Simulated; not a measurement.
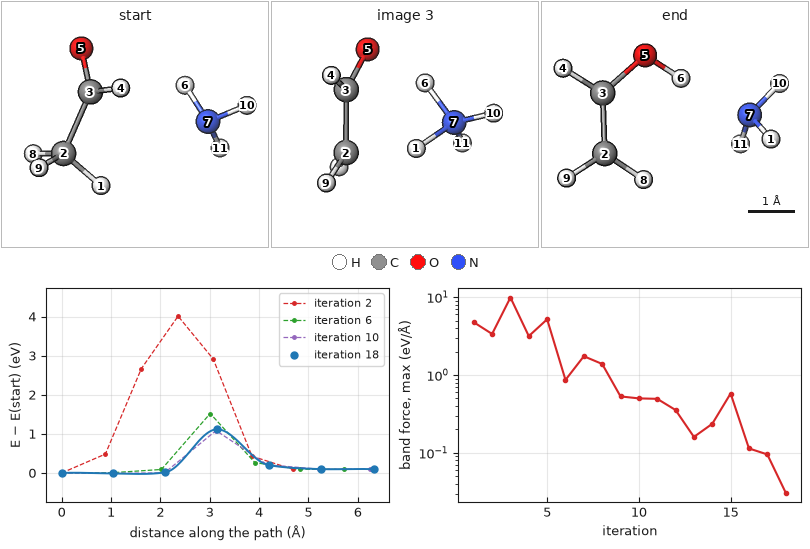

A nudged-elastic-band calculation for C$_{2}$H$_{7}$NO, made up of C2H4O and NH3. Images are numbered from 0 (start) to 6 (end). The plot follows the band through its iterations. Style: ball-and-stick. Shown at a tilt.

Method: RKS PBE0-D4/def2-SVP.

Input file:
```yaml
crystal:
  periodic: [false, false, false]
  atoms:
    - {symbol: H, position_ang: [0.525854, -1.307315, -0.579464]}
    - {symbol: C, position_ang: [0.969602, -1.207536, 0.415276]}
    - {symbol: C, position_ang: [0.911014, 0.231780, 0.802399]}
    - {symbol: H, position_ang: [1.466876, 0.918529, 0.129331]}
    - {symbol: O, position_ang: [0.322912, 0.663760, 1.758325]}
    - {symbol: H, position_ang: [-1.587283, 1.081588, -0.059254]}
    - {symbol: N, position_ang: [-1.424906, 0.863038, -1.035707]}
    - {symbol: H, position_ang: [0.433846, -1.827400, 1.133128]}
    - {symbol: H, position_ang: [2.013397, -1.527913, 0.340864]}
    - {symbol: H, position_ang: [-1.389794, 1.744505, -1.533403]}
    - {symbol: H, position_ang: [-2.241519, 0.366864, -1.371494]}
basis:
  gaussian: {orbitals: def2-SVP}
hamiltonian: {xc: pbe0, dispersion: d4}
neb:
  images: 5
  climbing: true
  max_iterations: 40
  initial_path: idpp
  final_atoms:
    - {symbol: H, position_ang: [-1.238479, 0.087926, -1.956081]}
    - {symbol: C, position_ang: [1.176973, -1.113131, 0.644374]}
    - {symbol: C, position_ang: [1.287606, 0.163526, 1.010256]}
    - {symbol: H, position_ang: [2.082051, 0.480262, 1.681278]}
    - {symbol: O, position_ang: [0.512648, 1.191598, 0.650707]}
    - {symbol: H, position_ang: [-0.205591, 0.892549, 0.041334]}
    - {symbol: N, position_ang: [-1.574476, 0.480346, -1.084755]}
    - {symbol: H, position_ang: [0.397037, -1.460390, -0.023003]}
    - {symbol: H, position_ang: [1.884564, -1.839103, 1.019256]}
    - {symbol: H, position_ang: [-2.112450, 1.308213, -1.311395]}
    - {symbol: H, position_ang: [-2.209884, -0.191896, -0.671971]}
```

Launched with:
```bash
dft run in.yaml --threads 4 --pin off --events-out ev --progress --plain --max-ram 9574MiB
```

Judge this run.

Answer. The run is converged, with reservations. The band converged in 18 iterations. The largest component of the band force went from 4.8 to 0.031 eV/Å. The climbing image converged on the top of the path. The largest force component is 0.37 eV/Å at the start and 0.47 eV/Å at the end; unless such forces sit on atoms held in place, that end is no minimum, and the barrier measured from it can be far off. The first iteration put the highest image at 6.19 eV. The highest point, image 3, lies 1.12 eV above the start and 1.02 eV above the end; the end is at +0.10 eV relative to the start. Image 1 lies below both ends, at −0.01 eV, so an end isn't at the bottom of its valley.

Limits of the set-up: the start holds two separate molecules, 2.7 Å apart at their closest, whose relative position is a soft coordinate.

Cost: the run behind this (11 atoms in its input) took 1.8 min (wall time) on 4 threads of Arm Neoverse V2. The host was shared, so the time is rough. The program was a development build.
